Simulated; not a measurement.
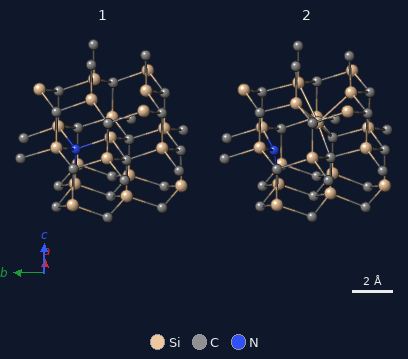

Two geometries of a defect cell of composition Si48C46N (cell charge −1), drawn at one scale. One is the start of a relaxation, the other its converged end. The picture is a ball-and-stick view of the atoms within 5.0 Å of the atom that moves most (axes of the cell of the calculation (origin shifted)), seen from a free direction.

Computed with DFT, PBEsol, PAW, plane waves. Set-up: plane-wave cutoff 420 eV; k-point mesh 1 × 1 × 1; mesh shifted by (0.25, 0.25, 0.25); collinear spin; atoms relaxed in a fixed cell; force threshold 0.03 eV/Å; at most 80 steps.

### Which geometry has the lower energy?

Structure 2 is the relaxed one. The largest move is that of a Si atom, 0.79 Å roughly along [0 −1 3]. By element the largest moves are Si 0.79 Å, N 0.29 Å, C 0.13 Å. The lattice vectors keep their values. Among the contacts that change: N–Si 1.867 → 2.659 Å, Si–Si 3.092 → 3.843 Å, Si–Si 3.092 → 2.346 Å, Si–Si 3.112 → 2.437 Å. New bonds form, among them: Si–Si (3.07 → 2.44 Å), Si–Si (3.09 → 2.35 Å), Si–Si (3.11 → 2.44 Å). Bonds break, among them: N–Si (1.87 → 2.66 Å). Among the angles between lasting bonds that change: C–Si–C 109.6° → 90.9°, Si–C–Si 110.9° → 128.0°, Si–C–Si 109.0° → 99.0°. The energy falls by 2.918 eV per cell of the calculation in 13 geometry steps. Largest force component: 2 eV/Å at the start, 0.03 eV/Å at the end. The program noted that the starting moments weren't kept. The run may lie on a higher electronic state than the lowest, so the end point isn't shown to be the ground-state structure. Cost: 12 s on 1 × NVIDIA GB200 with 8 threads of Arm Neoverse-V2, peak memory 2 GiB.

Limits of the set-up: the cell is charged, on a uniform background, and energies carry no finite-size correction.
